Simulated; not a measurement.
# WSi2N4 monolayer in a perpendicular field

Wanted: the out-of-plane response of the WSi2N4 monolayer. A positive field points along +c.

Main program and level: unnamed code; plane-wave DFT, PBE-D3(BJ), built-in PAW.

## Step 1: The starting structure

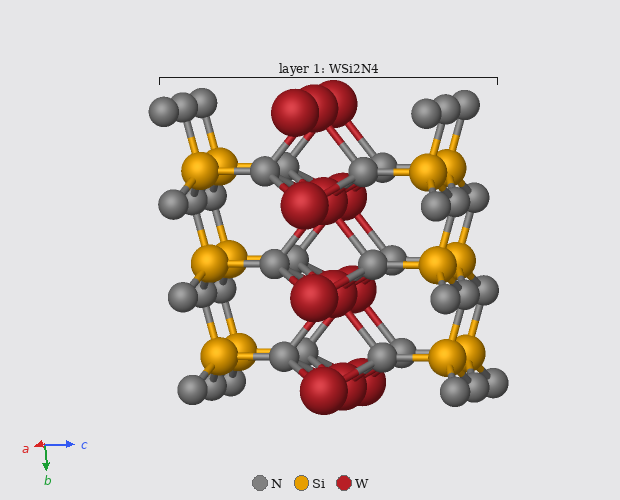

The starting structure, seen from the side, with the c axis across the page (nitrogen grey, silicon orange, tungsten red). 2×3×1 cells are drawn. Bonds to atoms that aren't drawn are left out. Some periodic images of atoms are drawn too.

The cell holds 7 atoms: 4 N, 2 Si and 1 W. Cell: a = 2.920 Å, b = 2.920 Å, c = 45.201 Å, α = 90.0°, β = 90.0°, γ = 120.0°. Vacuum lies along c.

As a file:

```xyz
7
Lattice="2.9200 0.0000 0.0000 -1.4600 2.5288 0.0000 0.0000 0.0000 45.2010" Properties=species:S:1:pos:R:3
N     0.0000    0.0000   19.0500
Si    0.0000    1.6859   19.5194
N     0.0000    1.6859   21.2694
W     0.0000    0.0000   22.6005
N     0.0000    1.6859   23.9316
Si    0.0000    1.6859   25.6816
N     0.0000    0.0000   26.1510
```

## Step 2: Relaxation

The starting cell is a guess, so the in-plane lattice and the atoms are relaxed first, with the slab cut off from its images along the normal.

The input, input.yaml:

```yaml
crystal:
  lattice:
    - [2.92, 0.0, 0.0]
    - [-1.46, 2.5287941791, 0.0]
    - [0.0, 0.0, 45.2010220828]
  atoms:
    - { symbol: "N", position: [0.0, 0.0, 0.421450647] }
    - { symbol: Si, position: [0.3333333333, 0.6666666667, 0.4318360821] }
    - { symbol: "N", position: [0.3333333333, 0.6666666667, 0.4705520207] }
    - { symbol: W, position: [0.0, 0.0, 0.5] }
    - { symbol: "N", position: [0.3333333333, 0.6666666667, 0.5294479793] }
    - { symbol: Si, position: [0.3333333333, 0.6666666667, 0.5681639179] }
    - { symbol: "N", position: [0.0, 0.0, 0.578549353] }
  periodic: [true, true, false]
kpoints:
  mp_grid: { grid: [12, 12, 1] }
hamiltonian:
  xc: pbe
  dispersion: d3bj
scf:
  occupations: { method: fermi_dirac, width: 0.05 }
  convergence: { dr2_threshold: 1.0e-09 }
relax:
  f_tol: 0.004
  max_steps: 90
  cell: {}
output:
  write_potential: true
  write_density: true
  volumetric_format: npy
```

The run is started by

```console
$ dft run input.yaml --threads 2 --pin off --max-ram 3072MiB --backend cpu --events-out ev --progress --plain --runs-dir out
```

Numbers of over 12 decimals in the logs are rounded to 6 here.

The program printed:

```text
Warning: relax.cell: scf.convergence.dr2_threshold = 1e-9 eV is looser than the 2.39361283304e-10 eV advised for a relaxation that steers and ends on the stress (1e-10 eV for each atom of the cell: 7, times the square of relax.cell.stress_2d_tol = 0.05 N/m over 17.1 Å (the atoms' height at the walk's start and 5 Å past either face), 2.924e-2 GPa, over a crystal's default 0.05). What an SCF threshold leaves in a stress goes as its square root, and in the free energy as the threshold itself, and one threshold admits the most on a small cell: [figures from the program's tests cut] Set scf.convergence.dr2_threshold to 2.39361283304e-10 eV or tighter. [rest of the remark cut]
Engine: dft, aarch64-unknown-linux-gnu
Pseudopotentials: kind: paw
Pseudopotential: N, paw, valence charge 5, recommended cutoff 420 eV (normal), N.paw
Pseudopotential: Si, paw, valence charge 4, recommended cutoff 420 eV (normal), Si.paw
Pseudopotential: W, paw, valence charge 14, recommended cutoff 420 eV (normal), W.paw
Functional definition: PBE
  parameter kappa = 0.804
  parameter beta = 0.066725
  exchange = pbe_x(kappa = kappa, mu = beta*pi^2/3)
  correlation = pbe_c(beta = beta)
Crystal: 7 atoms, lattice volume = 333.768 Å³
Basis set: ecut = 420 eV, 6463 PW (Γ), exchange–correlation on 40×40×640 points (8 copies of the dense FFT grid, shifted against one another)
Bands: 28, of which v1, the nominal top of the filled ones, is band 21 counted from 1 (20 counted from 0)
Symmetry: 12 space group operations
Space group: P-6m2 (ITA 187), of the structure as read, at distance tolerance 6.9e-5 Å
k-points: 19 of 144 (time reversal used)
Non-local potential: N, projectors of the file, l = 0: 2, l = 1: 2, l = 2: 1
Non-local potential: Si, projectors of the file, l = 0: 2, l = 1: 2, l = 2: 2
Non-local potential: W, projectors of the file, l = 0: 3, l = 1: 2, l = 2: 2, l = 3: 1
PAW form: soft (Blöchl's): semilocal exchange-correlation on the pseudo side does not see the compensation charge
PAW one-centre angular grid: N, 110 points (default); XC on 64 Gauss nodes
PAW one-centre angular grid: Si, 110 points (default); XC on 64 Gauss nodes
PAW one-centre angular grid: W, 590 points (default); XC on 64 Gauss nodes
Initial density: superposition of atomic densities (neutral atoms: chi_scale 0, normalization atom), corrected by the library's trained network
Initial wavefunctions: pseudopotential atomic-orbital guess
Functional: x = pbe(κ = 0.804, μ = 0.219515), c = pbe(β = 0.066725)
SCF iter   1: F=—  HF=-13200.373717 eV  |F-HF|=—  |Δ(HF+E_count)|=         —  Δρ=2.73e-3  dr2=9.49e-3  ethr=1.77e-3  ⟨swp⟩=15.7  Hψ=4987  notcnv=0  defer=1
preconditioner: auto → Resta (q_TF=auto, 1.931 Å⁻¹)  ε∞=2.0  [insulator: Δε(μ)=2.547 eV  Ē_g=11.936 eV  σ=0.050 eV  W_gap=1.00  n_scr=26 (ndim 8)  ℏωp=11.9 eV  f_vac=0.764  D(μ)=0.00/eV (n_scr^D=0)  ε∞_Penn≈2.0  vacuum switching on, ρ_ref=1.0e-2 e/Å³]
SCF iter   2: F=—  HF=-13200.377886 eV  |F-HF|=—  |Δ(HF+E_count)|=   4.17e-3  Δρ=1.38e-3  dr2=2.47e-3  ethr=2.26e-5  ⟨swp⟩=3.9  Hψ=1658  notcnv=0  defer=28
SCF iter   3: F=—  HF=-13200.380843 eV  |F-HF|=—  |Δ(HF+E_count)|=   2.96e-3  Δρ=5.51e-4  dr2=2.65e-3  ethr=5.87e-6  ⟨swp⟩=3.7  Hψ=1319  notcnv=0  defer=28
SCF iter   4: F=—  HF=-13200.380449 eV  |F-HF|=—  |Δ(HF+E_count)|=   3.94e-4  Δρ=1.27e-4  dr2=5.93e-5  ethr=5.87e-6  ⟨swp⟩=2.8  Hψ=803  notcnv=0  defer=28
SCF iter   5: F=—  HF=-13200.380365 eV  |F-HF|=—  |Δ(HF+E_count)|=   8.50e-5  Δρ=5.29e-5  dr2=8.78e-6  ethr=1.41e-7  ⟨swp⟩=3.6  Hψ=1280  notcnv=0  defer=28
SCF iter   6: F=—  HF=-13200.380365 eV  |F-HF|=—  |Δ(HF+E_count)|=   1.55e-7  Δρ=1.99e-5  dr2=1.59e-6  ethr=2.09e-8  ⟨swp⟩=3.3  Hψ=1158  notcnv=0  defer=28
SCF iter   7: F=—  HF=-13200.380427 eV  |F-HF|=—  |Δ(HF+E_count)|=   6.28e-5  Δρ=5.49e-6  dr2=6.75e-8  ethr=3.78e-9  ⟨swp⟩=3.3  Hψ=1097  notcnv=0  defer=28
SCF iter   8: F=—  HF=-13200.380428 eV  |F-HF|=—  |Δ(HF+E_count)|=   1.18e-7  Δρ=2.06e-6  dr2=8.33e-9  ethr=1.61e-10  ⟨swp⟩=3.5  Hψ=1225  notcnv=0  defer=28
SCF iter   9: F=-13200.380428 eV  HF=-13200.380428 eV  |F-HF|=5.93e-10  |Δ(HF+E_count)|=   2.76e-8  Δρ=4.95e-7  dr2=6.78e-10  ethr=2.38e-12  ⟨swp⟩=12.1  Hψ=5364  notcnv=0
SCF 1 converged in 9 iterations: F = -13200.380428 eV  dr2 = 6.78e-10
  greatest PAW one-centre occupation: 1.000 electrons in one spin orbital (limit 2), on the W atom at site 3 (counted from 0), in its partial waves of l = 0
relax step   1: F+E_penalty+E_count = -13200.38042758 eV  Δ(F+E_penalty+E_count) = +0.000e0 eV  max|allowed force component| = 1.852e0 eV/Å  Δτ_max = 0.0000 Å  P = -8.818 N/m  Ω = 333.768 Å³  fix = [c, alpha, beta]  reactions: c -0.000 N/m  (9 SCF iters, accepted)
Crystal: 7 atoms, lattice volume = 329.056 Å³
Basis set: ecut = 420 eV, 6391 PW (Γ), exchange–correlation on 40×40×640 points (8 copies of the dense FFT grid, shifted against one another)
Initial density: handed on by an earlier stage of this run
Initial wavefunctions: those handed on with the density
iter 1 solved again at ethr=6.56e-4 eV; its pass at ethr=3.10e-3 eV (dr2=2.75e-1 eV) is discarded
SCF iter   1: F=—  HF=-13200.624514 eV  |F-HF|=—  |Δ(HF+E_count)|=         —  Δρ=9.71e-3  dr2=2.80e-1  ethr=6.56e-4  ⟨swp⟩=2.6  Hψ=5164  notcnv=0
preconditioner: auto → Resta (q_TF=auto, 1.936 Å⁻¹)  ε∞=1.9  [insulator: Δε(μ)=1.970 eV  Ē_g=12.406 eV  σ=0.050 eV  W_gap=1.00  n_scr=26 (ndim 8)  ℏωp=11.9 eV  f_vac=0.771  D(μ)=0.00/eV (n_scr^D=0)  ε∞_Penn≈1.9  vacuum switching on, ρ_ref=1.1e-2 e/Å³]
SCF iter   2: F=—  HF=-13200.559212 eV  |F-HF|=—  |Δ(HF+E_count)|=   6.53e-2  Δρ=3.79e-3  dr2=3.99e-2  ethr=6.56e-4  ⟨swp⟩=3.9  Hψ=1078  notcnv=0  defer=1
SCF iter   3: F=—  HF=-13200.553296 eV  |F-HF|=—  |Δ(HF+E_count)|=   5.92e-3  Δρ=2.17e-3  dr2=1.04e-2  ethr=9.51e-5  ⟨swp⟩=4.8  Hψ=1399  notcnv=0  defer=26
SCF iter   4: F=—  HF=-13200.552881 eV  |F-HF|=—  |Δ(HF+E_count)|=   4.14e-4  Δρ=7.92e-4  dr2=2.40e-3  ethr=2.49e-5  ⟨swp⟩=3.2  Hψ=1161  notcnv=0  defer=26
SCF iter   5: F=—  HF=-13200.552462 eV  |F-HF|=—  |Δ(HF+E_count)|=   4.20e-4  Δρ=2.36e-4  dr2=1.23e-4  ethr=5.71e-6  ⟨swp⟩=3.1  Hψ=1056  notcnv=0  defer=26
SCF iter   6: F=—  HF=-13200.552480 eV  |F-HF|=—  |Δ(HF+E_count)|=   1.83e-5  Δρ=1.00e-4  dr2=3.64e-5  ethr=2.93e-7  ⟨swp⟩=3.7  Hψ=1256  notcnv=0  defer=26
SCF iter   7: F=—  HF=-13200.552534 eV  |F-HF|=—  |Δ(HF+E_count)|=   5.39e-5  Δρ=2.26e-5  dr2=8.22e-7  ethr=8.67e-8  ⟨swp⟩=2.9  Hψ=951  notcnv=0  defer=26
SCF iter   8: F=—  HF=-13200.552596 eV  |F-HF|=—  |Δ(HF+E_count)|=   6.24e-5  Δρ=3.27e-6  dr2=4.21e-8  ethr=1.96e-9  ⟨swp⟩=4.3  Hψ=1417  notcnv=0  defer=26
[...]
SCF 3 converged in 9 iterations: F = -13200.594948 eV  dr2 = 2.35e-10
relax step   3: F+E_penalty+E_count = -13200.59494767 eV  Δ(F+E_penalty+E_count) = -4.235e-2 eV  max|allowed force component| = 8.863e-2 eV/Å  Δτ_max = 0.0550 Å  P = +0.170 N/m  Ω = 326.809 Å³  energy of the carried Pulay correction = +4.694e-3 eV  fix = [c, alpha, beta]  reactions: c +0.000 N/m  (9 SCF iters, accepted)
[...]
relax step   4: F+E_penalty+E_count = -13200.59537674 eV  Δ(F+E_penalty+E_count) = -4.291e-4 eV  max|allowed force component| = 2.894e-2 eV/Å  Δτ_max = 0.0033 Å  P = +0.242 N/m  Ω = 326.835 Å³  energy of the carried Pulay correction = +4.676e-3 eV  fix = [c, alpha, beta]  reactions: c +0.000 N/m  (7 SCF iters, accepted)
[...]
relax step   5: F+E_penalty+E_count = -13200.59529024 eV  Δ(F+E_penalty+E_count) = +8.650e-5 eV  max|allowed force component| = 1.886e-2 eV/Å  Δτ_max = 0.0020 Å  P = -0.101 N/m  Ω = 327.037 Å³  energy of the carried Pulay correction = +4.539e-3 eV  fix = [c, alpha, beta]  reactions: c -0.000 N/m  (7 SCF iters, accepted)
[...]
relax step   6: F+E_penalty+E_count = -13200.59534082 eV  Δ(F+E_penalty+E_count) = -5.058e-5 eV  max|allowed force component| = 3.426e-4 eV/Å  Δτ_max = 0.0008 Å  P = -0.002 N/m  Ω = 326.990 Å³  energy of the carried Pulay correction = +4.570e-3 eV  fix = [c, alpha, beta]  reactions: c -0.000 N/m  (6 SCF iters, accepted)
[...]
relax step   7: F+E_penalty+E_count = -13200.59120943 eV  Δ(F+E_penalty+E_count) = +4.131e-3 eV  max|allowed force component| = 4.144e-4 eV/Å  Δτ_max = 0.0000 Å  P = -0.114 N/m  Ω = 326.990 Å³  fix = [c, alpha, beta]  reactions: c -0.000 N/m  stress off target by 1.14e-1 N/m on what of the cell is left free  SCF on the basis re-selected at this cell (its energy is not comparable with the rows above)  (5 SCF iters)
[...]
relax step   8: F+E_penalty+E_count = -13200.59128129 eV  Δ(F+E_penalty+E_count) = -7.187e-5 eV  max|allowed force component| = 1.261e-3 eV/Å  Δτ_max = 0.0003 Å  P = -0.007 N/m  Ω = 326.896 Å³  energy of the carried Pulay correction = +6.412e-5 eV  fix = [c, alpha, beta]  reactions: c -0.000 N/m  (6 SCF iters, accepted)
iter 1 solved again at ethr=2.48e-7 eV; its pass at ethr=3.10e-3 eV (dr2=1.04e-4 eV) is discarded
SCF iter   1: F=—  HF=-13200.591222 eV  |F-HF|=—  |Δ(HF+E_count)|=         —  Δρ=2.80e-6  dr2=1.29e-8  ethr=2.48e-7  ⟨swp⟩=7.3  Hψ=8031  notcnv=0
eigensolver tolerance schedule: the retry pair's looser diagonalisation over-reported the residual by 8055.08 of it (diagonalisation noise at 1.81 of the residual, at the tolerance the schedule requests for it); recorded, not acted on — ethr = c·dr2/N_el stays at c = 1.0e-1
preconditioner: auto → Resta (q_TF=auto, 1.938 Å⁻¹)  ε∞=1.9  [insulator: Δε(μ)=2.433 eV  Ē_g=12.324 eV  σ=0.050 eV  W_gap=1.00  n_scr=26 (ndim 8)  ℏωp=12.0 eV  f_vac=0.767  D(μ)=0.00/eV (n_scr^D=0)  ε∞_Penn≈1.9  vacuum switching on, ρ_ref=1.1e-2 e/Å³]
SCF iter   2: F=—  HF=-13200.591251 eV  |F-HF|=—  |Δ(HF+E_count)|=   2.90e-5  Δρ=1.58e-6  dr2=9.44e-9  ethr=3.08e-11  ⟨swp⟩=7.4  Hψ=2542  notcnv=0
SCF iter   3: F=—  HF=-13200.591251 eV  |F-HF|=—  |Δ(HF+E_count)|=   1.34e-9  Δρ=9.27e-7  dr2=1.82e-9  ethr=2.25e-11  ⟨swp⟩=2.9  Hψ=776  notcnv=0
SCF iter   4: F=-13200.591251 eV  HF=-13200.591251 eV  |F-HF|=2.26e-10  |Δ(HF+E_count)|=  6.55e-11  Δρ=5.91e-7  dr2=6.31e-10  ethr=2.38e-12  ⟨swp⟩=21.9  Hψ=5717  notcnv=0
SCF 9 converged in 4 iterations: F = -13200.591251 eV  dr2 = 6.31e-10
relax step   9: F+E_penalty+E_count = -13200.59125058 eV  Δ(F+E_penalty+E_count) = +3.071e-5 eV  max|allowed force component| = 1.228e-3 eV/Å  Δτ_max = 0.0000 Å  P = -0.008 N/m  Ω = 326.896 Å³  fix = [c, alpha, beta]  reactions: c -0.000 N/m  stress off target by 7.98e-3 N/m on what of the cell is left free  SCF on the basis re-selected at this cell (its energy is not comparable with the rows above)  (4 SCF iters)
basis re-selected at this cell: Δ(F+E_penalty+E_count) = +3.071e-5 eV, ΔP = -0.001 N/m vs the last step (what re-selecting the basis moved, of the pressure what is left beyond the Pulay correction that the steps carried, after the strain that the cell walked since its last selection, with what the two solves' SCF thresholds leave and, on support functions, any second-order correction that the steps lacked; it is no m [...]
WARN: The output density's exchange-correlation potential varies sharply where the density is thin. Do not read a vacuum level from v_tot or v_xc, or from such a field of the output density. On a cell that repeats whose density bears no net charge and no dipole along the vacuum's axis use v_es (v_loc + v_h of the components); under efield.dipole_correction with no amplitude use v_es + v_field, which holds any externa [...]
SCF converged after 4 iterations
Free energy (F): -13200.591251 eV
Harris-Foulkes:  -13200.591251 eV  (|F-HF|=2.26e-10)
Internal energy: -13200.591251 eV  (E = F + TS)
E sigma→0 (E₀):  -13200.591251 eV
Fermi energy:    -4.145628 eV
--- Per-component energies (eV) ---
  E_band       = -861.891303
  E_kinetic    = 1076.522434
  E_local      = -192709.400650  (includes V_loc(G=0)·N_el)
  E_nonlocal   = 229.691542
  E_hartree    = 95697.421247
  E_xc         = -623.599911
  E_vxc        = -645.823566  (∫ρ·V_xc dr)
  E_paw        = -10098.288208  (= ΣΔE_a)
  E_vpaw       = -207.718950  (= ΣTr[D̂ρ^β])
  E_aug_tail   = 0.000359  (compensation charges beyond the density's cutoff)
  E_ewald      = 93228.895244
  E_disp       = -1.833307  (pairwise vdW)
  E_smearing   = -0.000000  (= −TS)
  E_closure    = 0.000000  (closes the sum)
  Σ components = -13200.591251   (vs F -13200.591251, Δ=0.00e0)
--- Forces (eV/Å), atoms counted from 1 ---
  atom   1  N     -0.00000000    -0.00000000     0.00035681
  atom   2  Si    -0.00000000     0.00000000     0.00072422
  atom   3  N      0.00000000    -0.00000000    -0.00122848
  atom   4  W     -0.00000000    -0.00000000     0.00000000
  atom   5  N      0.00000000    -0.00000000     0.00122848
  atom   6  Si     0.00000000     0.00000000    -0.00072422
  atom   7  N     -0.00000000    -0.00000000    -0.00035681
  max |Σ_I F_I| component: 5.00e-16 eV/Å
--- 2D stress c σ (N/m, compression-positive) ---
       -0.007985       0.000000      -0.000000
        0.000000      -0.007985      -0.000000
       -0.000000      -0.000000      -0.000000
  P = ½ c Tr σ = -0.0080 N/m
--- Band table (eV; the first three rows and the last of 19) ---
  k-point 0: bands = [... 17 lower, -7.8788, -7.8192, -7.8192, -5.3445, -2.2245, -2.2245, -1.5671 (-1.5671°), -1.5671 (-1.5671°), ... 3 higher]
  k-point 1: bands = [... 17 lower, -8.1170, -7.9690, -7.6428, -5.4295, -2.4442, -2.2255, -1.7807 (-1.7807°), -1.3561 (-1.3561°), ... 3 higher]
  k-point 2: bands = [... 17 lower, -8.3998, -8.3368, -7.7021, -5.8298, -2.5291, -2.1963, -1.8135, -0.8415 (-0.8415°), ... 3 higher]
  k-point 18: bands = [... 17 lower, -9.6160, -7.6960, -6.9509, -5.6497, -2.8756, -1.8781, -0.5577, -0.1811, ... 3 higher]
  ° read free of the cell's end (the report's vacuum.weakly_bound_levels)
--- Relaxed structure (7 steps of the walk, 7 accepted, 2 SCFs on fresh bases) ---
  F+E_penalty+E_count = -13200.59125058 eV   max|allowed force component| = 1.228e-3 eV/Å   (the final SCF, on the basis selected at the relaxed cell)
  cell:  # Å, volume = 326.8961 Å³
    - [2.889784, 0, 0]
    - [-1.444892, 2.502627, 0]
    - [0, 0, 45.2010220828]
  atoms:
    - { symbol: N, position: [1.0617738147274992e-17, -5.126888450455062e-17, 0.421718] }
    - { symbol: Si, position: [0.333333, 0.666667, 0.433288] }
    - { symbol: N, position: [0.333333, 0.666667, 0.472041] }
    - { symbol: W, position: [1.0573552618555006e-17, -5.1357255561990615e-17, 0.500000] }
    - { symbol: N, position: [0.333333, 0.666667, 0.527959] }
    - { symbol: Si, position: [0.333333, 0.666667, 0.566712] }
    - { symbol: N, position: [1.0529367089834988e-17, -5.1445626619430626e-17, 0.578282] }
```

Elapsed: 99 s, on 2 threads of Arm Neoverse V2, shared host; peak memory 0.57 GiB.

The steps of the relaxation:

```
step  energy less that of the first step (eV)  largest force component (eV/Å)  volume (Å³)
   1                                   0.0000                          1.8517       333.77
   2                                  -0.1722                          0.8525       329.06
   3                                  -0.2145                          0.0886       326.81
   4                                  -0.2149                          0.0289       326.83
   5                                  -0.2149                          0.0189       327.04
   6                                  -0.2149                          0.0003       326.99
  7*                                  -0.2108                          0.0004       326.99
   8                                  -0.2109                          0.0013       326.90
  9*                                  -0.2108                          0.0012       326.90
```

Relaxation steps marked * repeat the geometry before them on a plane-wave basis chosen anew for their cell, so energy and pressure can jump there.

The run keeps the 12 symmetry operations that it works with, so distortions that break them were not tested.

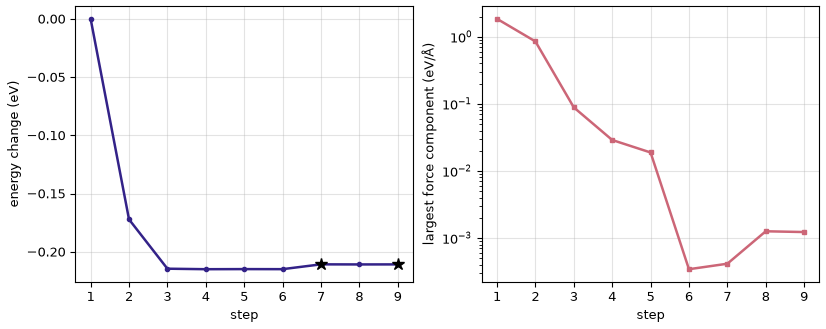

Energy and largest force along the relaxation. Stars mark steps on a basis chosen anew.

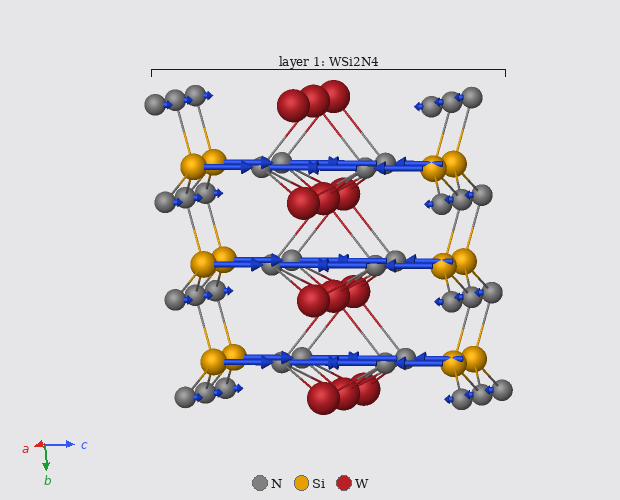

Displacements in the relaxation, exaggerated, measured against the changing cell; the longest in the cell stands for 0.07 Å. Bonds to atoms that aren't drawn are left out. 2×3×1 cells are drawn. Some periodic images of atoms are drawn too.

```
cell as run  before  after  change
      a (Å)   2.920  2.890  -1.0 %
      b (Å)   2.920  2.890  -1.0 %
```

The atoms that moved most (Å, along periodic axes as changes of fractional coordinates times the final cell, across vacuum about the mean position):

```
atom     dx     dy      dz  length
  N5  0.000  0.000  -0.067   0.067
  N3  0.000  0.000   0.067   0.067
 Si6  0.000  0.000  -0.066   0.066
 Si2  0.000  0.000   0.066   0.066
  N7  0.000  0.000  -0.012   0.012
  N1  0.000  0.000   0.012   0.012
```

Final coordinates:

```xyz
7
Lattice="2.8898 0.0000 0.0000 -1.4449 2.5026 0.0000 0.0000 0.0000 45.2010" Properties=species:S:1:pos:R:3
N     0.0000    0.0000   19.0621
Si    0.0000    1.6684   19.5851
N     0.0000    1.6684   21.3368
W     0.0000    0.0000   22.6005
N     0.0000    1.6684   23.8643
Si    0.0000    1.6684   25.6159
N     0.0000    0.0000   26.1389
```

Numbers from this step:

```yaml
gap_on_the_k_mesh: 2.433 eV
```

The lattice constant a goes from 2.920 to 2.890 Å.

[end of part 1 of 2]

[Logs are printed without paths, hosts, clocks, repeated set-up lines and the standing remarks that a program may print on its own settings, such as how far it seeks lower states.]

[Hosts, paths, dates, database ids (printed as entryN), source tags and the programs' standing remarks are cut or masked in the printed files.]

[Maps of the electrostatic potential energy from the program leave out the sawtooth potential of an applied field or a dipole correction, so their vacuum need not be flat; planar profiles and work functions include it.]
